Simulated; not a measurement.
**WSe: energy against volume**

This session on WSe sets out to follow the energy without spin against volume.

Method: DFT r2SCAN+U, scalar-relativistic, plane waves, PAW.

4 further runs of the same task are left out: 4 that didn't finish. Runs told in other sessions of the task aren't counted.

**1. The starting structure**

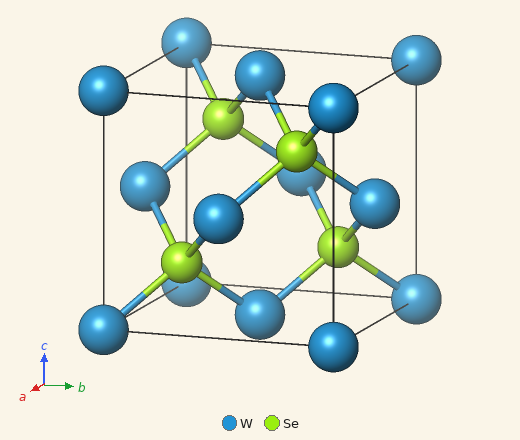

The starting structure, seen slightly off an axis (tungsten blue, selenium green). Atoms on the faces are drawn again on the opposite ones. The cell drawn here is the conventional one.

Structure file:

```cif
data_structure
_symmetry_space_group_name_H-M 'P 1'
_symmetry_Int_Tables_number 1
_cell_length_a 4.3872
_cell_length_b 4.3872
_cell_length_c 4.3872
_cell_angle_alpha 60.000
_cell_angle_beta 60.000
_cell_angle_gamma 60.000
_cell_volume 59.71
loop_
_atom_site_label
_atom_site_type_symbol
_atom_site_fract_x
_atom_site_fract_y
_atom_site_fract_z
_atom_site_occupancy
W1 W 0.00000 0.00000 0.00000 1
Se1 Se 0.25000 0.25000 0.25000 1
```

This cell was relaxed beforehand with the same method: volume 29.85 Å³/atom, gap on the mesh none (metal), site moments up to 3.0 μB.

The structure is invented: a known structure type filled with these elements, not a reported compound.

**2. V/V0 = 0.8, start: no spin polarisation**

The input, input.yaml:

```yaml
crystal:
  lattice:
    - [0.0, 2.8798132529, 2.8798132529]
    - [2.8798132529, 0.0, 2.8798132529]
    - [2.8798132529, 2.8798132529, 0.0]
  atoms:
    - { symbol: W, position: [0.0, 0.0, 0.0] }
    - { symbol: Se, position: [0.25, 0.25, 0.25] }
basis:
  ecutwfc: 500
kpoints:
  mp_grid: { grid: [12, 12, 12] }
hamiltonian:
  xc: r2scan
  hubbard: { sites: [{ species: W, l: d, u_eff: 6.2 }] }
scf:
  occupations: { method: gaussian, width: 0.1 }
output:
  forces: true
  stress: true
  eigenvalues: true
```

Started as:

```sh
$ dft run input.yaml --threads 1 --pin off --max-ram 2560MiB --backend cpu --events-out ev --progress --plain --runs-dir out
```

The program printed, cut to the lines that bear on the results:

```text
Warning: RAYON_NUM_THREADS=1 ignored (pool sized by the plan → 1); use --threads N
W: projections on atomic orbitals take those of the free atom [Kr 4d10 4f14] 5s2 5p6 5d4 6s2, of charge +0.00 (hamiltonian.pseudopotentials.projection_atoms); the dataset's partial waves leave at most 6.5e-5 of an orbital's norm unspanned inside its sphere
Se: projections on atomic orbitals take those of the free atom [Ar] 3d10 4s2 4p4, of charge +0.00 (hamiltonian.pseudopotentials.projection_atoms); the dataset's partial waves leave at most 2.3e-6 of an orbital's norm unspanned inside its sphere
[...]
Pseudopotentials: kind: paw
Pseudopotential: W, paw, valence charge 14, recommended cutoff 500 eV (meta_gga), W.paw
Pseudopotential: Se, paw, valence charge 16, recommended cutoff 500 eV (meta_gga), Se.paw
Functional definition: r2SCAN
[...]
Crystal: 2 atoms, lattice volume = 47.766 Å³
Basis set: ecut = 500 eV, 1243 PW (Γ), exchange–correlation on 120×120×120 points (64 copies of the dense FFT grid, shifted against one another)
Bands: 19, of which v1, the nominal top of the filled ones, is band 15 counted from 1 (14 counted from 0)
Symmetry: 24 space group operations
Space group: F-43m (ITA 216), of the structure as read, at distance tolerance 3.6e-5 Å
k-points: 72 of 1728 (time reversal used)
[...]
SCF iter   1: F=—  HF=-15865.017127 eV  |F-HF|=—  |Δ(HF+E_count)|=         —  Δρ=3.35e-2  dr2=3.58e-1  dr2_τ=4.00e-2  ethr=1.18e-3  ⟨swp⟩=1.0  Hψ=8167  notcnv=0
[...]
SCF iter  13: F=-15867.957692 eV  HF=-15867.957692 eV  |F-HF|=5.38e-10  |Δ(HF+E_count)|=   1.28e-7  Δρ=1.43e-6  dr2=8.17e-10  dr2_τ=6.83e-11  ethr=2.33e-10  ⟨swp⟩=4.3  Hψ=4391  notcnv=0
the search or the solves at the SCF's close seem to have found levels that the self-consistency loop had missed (the run counts 1). By its estimate they hold under 1e-12 electrons; where the run keeps them, the occupations were computed again with them
[...]
SCF converged after 13 iterations
Free energy (F): -15867.957692 eV
[...]
E sigma→0 (E₀):  -15867.957692 eV
Fermi energy:    11.276645 eV
[...]
--- Forces (eV/Å), atoms counted from 1 ---
  atom   1  W     -0.00000000     0.00000000    -0.00000000
  atom   2  Se    -0.00000000     0.00000000    -0.00000000
[...]
--- Stress (GPa, compression-positive) ---
       14.566307       0.000000       0.000000
       -0.000000      14.566307       0.000000
        0.000000       0.000000      14.566307
  P = ⅓ Tr σ = 14.5663 GPa (145.663 kbar)
--- Band table (eV; the first three rows and the last of 72) ---
  k-point 0: bands = ["-63.6730", "-37.2903", "-37.2903", "-37.2903", "-37.2790", "-37.2790", "-27.3710", "-27.3710", "-27.3710", "-3.6124", "7.5684", "7.5684", "7.5684", "8.4346", "8.4346", "12.4125", "17.7178", "17.7178", "17.7178"]
[...]
Occupation matrices written to <dir>
```

Run time: 15 s. Hardware: 1 thread of Intel Xeon Platinum 8488C (Sapphire Rapids), shared host; peak memory 0.61 GiB.

Read-out: -7933.9788 eV/atom at zero smearing, pressure 14.57 GPa and a gap of 1.17 eV on the mesh.

**3. V/V0 = 0.86, start: no spin polarisation**

input.yaml: that of step 2 with these lines changed.

```diff
@@ -2,5 +2,5 @@
   lattice:
-    - [0.0, 2.8798132529, 2.8798132529]
-    - [2.8798132529, 0.0, 2.8798132529]
-    - [2.8798132529, 2.8798132529, 0.0]
+    - [0.0, 2.9500801412, 2.9500801412]
+    - [2.9500801412, 0.0, 2.9500801412]
+    - [2.9500801412, 2.9500801412, 0.0]
   atoms:
```

Started as:

```sh
$ dft run input.yaml --threads 1 --pin off --max-ram 2560MiB --backend cpu --events-out ev --progress --plain --runs-dir out
```

The program printed, cut to the lines that bear on the results:

```text
Warning: RAYON_NUM_THREADS=1 ignored (pool sized by the plan → 1); use --threads N
W: projections on atomic orbitals take those of the free atom [Kr 4d10 4f14] 5s2 5p6 5d4 6s2, of charge +0.00 (hamiltonian.pseudopotentials.projection_atoms); the dataset's partial waves leave at most 6.5e-5 of an orbital's norm unspanned inside its sphere
Se: projections on atomic orbitals take those of the free atom [Ar] 3d10 4s2 4p4, of charge +0.00 (hamiltonian.pseudopotentials.projection_atoms); the dataset's partial waves leave at most 2.3e-6 of an orbital's norm unspanned inside its sphere
[...]
[... 4 set-up lines as earlier in the session ...]
[...]
Crystal: 2 atoms, lattice volume = 51.349 Å³
[...]
SCF iter  13: F=-15868.195777 eV  HF=-15868.195777 eV  |F-HF|=7.06e-9  |Δ(HF+E_count)|=   2.01e-7  Δρ=3.75e-6  dr2=9.20e-9  dr2_τ=4.52e-10  ethr=3.33e-10  ⟨swp⟩=5.4  Hψ=5886  notcnv=0
[...]
SCF converged after 13 iterations
Free energy (F): -15868.195777 eV
[...]
E sigma→0 (E₀):  -15868.195777 eV
Fermi energy:    10.275900 eV
[...]
--- Forces (eV/Å), atoms counted from 1 ---
  atom   1  W     -0.00000000     0.00000000     0.00000000
  atom   2  Se    -0.00000000     0.00000000     0.00000000
[...]
--- Stress (GPa, compression-positive) ---
        7.147016       0.000000       0.000000
        0.000000       7.147016       0.000000
        0.000000       0.000000       7.147016
  P = ⅓ Tr σ = 7.1470 GPa (71.470 kbar)
--- Band table (eV; the first three rows and the last of 72) ---
  k-point 0: bands = ["-64.9334", "-38.2767", "-38.2767", "-38.2767", "-38.2678", "-38.2678", "-28.5927", "-28.5927", "-28.5927", "-4.3343", "6.7839", "6.7839", "6.7839", "7.3163", "7.3163", "11.0907", "16.3996", "16.3996", "16.3996"]
[...]
Occupation matrices written to <dir>
```

It took 15 s on 1 thread of Intel Xeon Platinum 8488C (Sapphire Rapids), shared host; peak memory 0.65 GiB.

Read-out: -7934.0979 eV/atom at zero smearing, pressure 7.15 GPa and a gap of 1.60 eV on the mesh.

**4. V/V0 = 0.92, start: no spin polarisation**

input.yaml: that of step 3 with these lines changed.

```diff
@@ -2,5 +2,5 @@
   lattice:
-    - [0.0, 2.9500801412, 2.9500801412]
-    - [2.9500801412, 0.0, 2.9500801412]
-    - [2.9500801412, 2.9500801412, 0.0]
+    - [0.0, 3.0171502601, 3.0171502601]
+    - [3.0171502601, 0.0, 3.0171502601]
+    - [3.0171502601, 3.0171502601, 0.0]
   atoms:
```

Started as:

```sh
$ dft run input.yaml --threads 1 --pin off --max-ram 2560MiB --backend cpu --events-out ev --progress --plain --runs-dir out
```

The program printed:

```text
Warning: RAYON_NUM_THREADS=1 ignored (pool sized by the plan → 1); use --threads N
W: projections on atomic orbitals take those of the free atom [Kr 4d10 4f14] 5s2 5p6 5d4 6s2, of charge +0.00 (hamiltonian.pseudopotentials.projection_atoms); the dataset's partial waves leave at most 6.5e-5 of an orbital's norm unspanned inside its sphere
Se: projections on atomic orbitals take those of the free atom [Ar] 3d10 4s2 4p4, of charge +0.00 (hamiltonian.pseudopotentials.projection_atoms); the dataset's partial waves leave at most 2.3e-6 of an orbital's norm unspanned inside its sphere
Engine: dft, x86_64-unknown-linux-gnu
[... 4 set-up lines as earlier in the session ...]
  parameter k0 = 0.174
  parameter k1 = 0.065
  parameter a1 = 4.9479
  exchange = r2scan_x(k0 = k0, k1 = k1, a1 = a1)
  correlation = r2scan_c
Crystal: 2 atoms, lattice volume = 54.931 Å³
Basis set: ecut = 500 eV, 1411 PW (Γ), exchange–correlation on 128×128×128 points (64 copies of the dense FFT grid, shifted against one another)
Bands: 19, of which v1, the nominal top of the filled ones, is band 15 counted from 1 (14 counted from 0)
[... 1 set-up line as earlier in the session ...]
Space group: F-43m (ITA 216), of the structure as read, at distance tolerance 3.8e-5 Å
k-points: 72 of 1728 (time reversal used)
Non-local potential: W, projectors of the file, l = 0: 3, l = 1: 2, l = 2: 2, l = 3: 1
Non-local potential: Se, projectors of the file, l = 0: 2, l = 1: 2, l = 2: 3, l = 3: 1
PAW form: soft (Blöchl's): semilocal exchange-correlation on the pseudo side does not see the compensation charge
PAW frozen core: W, regenerated for the run's functional (the file was generated under x = pbe(κ = 0.804, μ = 0.2195149727645171), c = pbe(β = 0.06672455060314922))
PAW frozen core: Se, regenerated for the run's functional (the file was generated under x = pbe(κ = 0.804, μ = 0.2195149727645171), c = pbe(β = 0.06672455060314922))
PAW one-centre angular grid: W, 590 points (default); XC on 160 Gauss nodes
PAW one-centre angular grid: Se, 590 points (default); XC on 160 Gauss nodes
Initial density: superposition of atomic densities (chi_scale 0.1, normalization cell, long waves kept (reshape's long-wave potential 0.00 eV rms))
Initial wavefunctions: pseudopotential atomic-orbital guess
Functional: x = r2scan, c = r2scan; τ floored in thin density (d = 2e-4 eV/Å³)
iter 1 solved again at ethr=9.83e-4 eV; its pass at ethr=3.10e-3 eV (dr2=2.95e-1 eV) is discarded
SCF iter   1: F=—  HF=-15864.451007 eV  |F-HF|=—  |Δ(HF+E_count)|=         —  Δρ=3.00e-2  dr2=2.96e-1  dr2_τ=2.43e-2  ethr=9.83e-4  ⟨swp⟩=1.0  Hψ=8345  notcnv=0
preconditioner: auto → LDOS  [metal: Δε(μ)=0.009 eV  Ē_g=7.176 eV  σ=0.100 eV  W_gap=0.05  n_scr=14 (ndim 8)  ℏωp=17.4 eV  f_vac=0.018  D(μ)=4.48/eV (n_scr^D=58)  β→1.0]
SCF iter   2: F=—  HF=-15865.501130 eV  |F-HF|=—  |Δ(HF+E_count)|=    1.05e0  Δρ=4.40e-2  dr2=6.28e-1  dr2_τ=4.84e-2  ethr=9.83e-4  ⟨swp⟩=2.0  Hψ=1867  notcnv=0
SCF iter   3: F=—  HF=-15866.852594 eV  |F-HF|=—  |Δ(HF+E_count)|=    1.35e0  Δρ=5.51e-2  dr2=7.38e-1  dr2_τ=4.00e-2  ethr=9.83e-4  ⟨swp⟩=2.0  Hψ=2215  notcnv=0
SCF iter   4: F=—  HF=-15867.666009 eV  |F-HF|=—  |Δ(HF+E_count)|=   8.13e-1  Δρ=3.97e-2  dr2=4.33e-1  dr2_τ=2.76e-2  ethr=9.83e-4  ⟨swp⟩=3.0  Hψ=2756  notcnv=0
SCF iter   5: F=—  HF=-15868.062004 eV  |F-HF|=—  |Δ(HF+E_count)|=   3.96e-1  Δρ=2.17e-2  dr2=1.43e-1  dr2_τ=1.37e-2  ethr=9.83e-4  ⟨swp⟩=2.0  Hψ=2118  notcnv=0
SCF iter   6: F=—  HF=-15867.288459 eV  |F-HF|=—  |Δ(HF+E_count)|=   7.74e-1  Δρ=2.44e-2  dr2=1.61e-1  dr2_τ=2.67e-2  ethr=4.77e-4  ⟨swp⟩=2.8  Hψ=2680  notcnv=0  recentre
SCF iter   7: F=—  HF=-15867.868874 eV  |F-HF|=—  |Δ(HF+E_count)|=   5.80e-1  Δρ=2.47e-2  dr2=1.22e-1  dr2_τ=8.49e-3  ethr=4.77e-4  ⟨swp⟩=3.2  Hψ=3108  notcnv=0
SCF iter   8: F=—  HF=-15868.183976 eV  |F-HF|=—  |Δ(HF+E_count)|=   3.15e-1  Δρ=1.16e-2  dr2=2.89e-2  dr2_τ=1.69e-3  ethr=4.05e-4  ⟨swp⟩=2.0  Hψ=2078  notcnv=0
SCF iter   9: F=—  HF=-15868.286652 eV  |F-HF|=—  |Δ(HF+E_count)|=   1.03e-1  Δρ=3.04e-3  dr2=4.88e-3  dr2_τ=4.03e-4  ethr=9.63e-5  ⟨swp⟩=2.0  Hψ=2229  notcnv=0
SCF iter  10: F=—  HF=-15868.289194 eV  |F-HF|=—  |Δ(HF+E_count)|=   2.54e-3  Δρ=1.92e-3  dr2=7.92e-4  dr2_τ=4.97e-5  ethr=1.63e-5  ⟨swp⟩=1.9  Hψ=1934  notcnv=0
SCF iter  11: F=—  HF=-15868.293057 eV  |F-HF|=—  |Δ(HF+E_count)|=   3.86e-3  Δρ=1.86e-4  dr2=7.38e-6  dr2_τ=2.84e-7  ethr=2.64e-6  ⟨swp⟩=2.0  Hψ=1714  notcnv=0
SCF iter  12: F=—  HF=-15868.293098 eV  |F-HF|=—  |Δ(HF+E_count)|=   4.09e-5  Δρ=1.24e-5  dr2=5.83e-8  dr2_τ=1.39e-8  ethr=3.33e-10  ⟨swp⟩=5.3  Hψ=7386  notcnv=0
SCF iter  13: F=-15868.293098 eV  HF=-15868.293098 eV  |F-HF|=1.56e-9  |Δ(HF+E_count)|=   5.52e-8  Δρ=2.25e-6  dr2=2.29e-9  dr2_τ=2.98e-10  ethr=1.94e-10  ⟨swp⟩=2.2  Hψ=5124  notcnv=0
SCF 1 converged in 13 iterations: F = -15868.293098 eV  dr2 = 2.29e-9
SCF converged after 13 iterations
Free energy (F): -15868.293098 eV
Harris-Foulkes:  -15868.293098 eV  (|F-HF|=1.56e-9)
Internal energy: -15868.293098 eV  (E = F + TS)
E sigma→0 (E₀):  -15868.293098 eV
Fermi energy:    9.169552 eV
--- Per-component energies (eV) ---
  E_band       = -650.814298
  E_kinetic    = 570.446031
  E_local      = -3816.303628  (includes V_loc(G=0)·N_el)
  E_nonlocal   = -589.278357
  E_hartree    = 1732.801390
  E_xc         = -344.688608
  E_vxc        = -361.059806  (∫ρ·V_xc dr)
  E_hubbard    = 2.552874  (on-site DFT+U / exact-exchange correction)
  E_vhub       = -9.573807  (the Hubbard potential's part of the band-sum identity)
  E_paw        = -10520.177665  (= ΣΔE_a)
  E_vpaw       = 71.278997  (= ΣTr[D̂ρ^β])
  E_aug_tail   = -0.000260  (compensation charges beyond the density's cutoff)
  E_vtau       = 18.076148  (kinetic-family band-sum trace: ∫τ·v_τ [+ j·A + Jᵃ·Aᵃ] dr)
  E_ewald      = -2901.292156
  E_core_change = -2.352719  (= ΣΔE_core)
  E_smearing   = -0.000000  (= −TS)
  E_closure    = 0.000000  (closes the sum)
  Σ components = -15868.293098   (vs F -15868.293098, Δ=0.00e0)
--- Forces (eV/Å), atoms counted from 1 ---
  atom   1  W     -0.00000000     0.00000000    -0.00000000
  atom   2  Se    -0.00000000     0.00000000     0.00000000
  max |Σ_I F_I| component: 1.53e-16 eV/Å
--- Stress (GPa, compression-positive) ---
        1.855677      -0.000000      -0.000000
       -0.000000       1.855677       0.000000
        0.000000       0.000000       1.855677
  P = ⅓ Tr σ = 1.8557 GPa (18.557 kbar)
--- Band table (eV; the first three rows and the last of 72) ---
  k-point 0: bands = ["-66.0454", "-39.1468", "-39.1468", "-39.1468", "-39.1398", "-39.1398", "-29.6740", "-29.6740", "-29.6740", "-4.9693", "6.0895", "6.0895", "6.0895", "6.3297", "6.3297", "9.9274", "15.2148", "15.2148", "15.2148"]
  k-point 1: bands = ["-66.0454", "-39.1468", "-39.1468", "-39.1467", "-39.1397", "-39.1397", "-29.6753", "-29.6742", "-29.6742", "-4.9273", "5.8850", "5.9198", "5.9198", "6.5137", "6.5137", "10.2338", "14.8526", "15.1437", "15.1437"]
  k-point 2: bands = ["-66.0452", "-39.1467", "-39.1467", "-39.1465", "-39.1396", "-39.1396", "-29.6790", "-29.6748", "-29.6748", "-4.8093", "5.4224", "5.6818", "5.6818", "6.8001", "6.8001", "10.9688", "13.9904", "14.8897", "14.8897"]
  k-point 71: bands = ["-66.0451", "-39.1464", "-39.1460", "-39.1457", "-39.1390", "-39.1390", "-29.6907", "-29.6838", "-29.6819", "-4.0188", "3.8189", "4.2103", "5.9969", "7.1209", "8.4001", "10.6850", "12.9340", "12.9605", "15.7669"]
Occupation matrices written to <dir>
```

Wall time 17 s (1 thread of Intel Xeon Platinum 8488C (Sapphire Rapids), shared host); peak memory 0.65 GiB.

This run gives -7934.1465 eV/atom at zero smearing, pressure 1.86 GPa and a gap of 1.53 eV on the mesh.

[end of part 1 of 2]
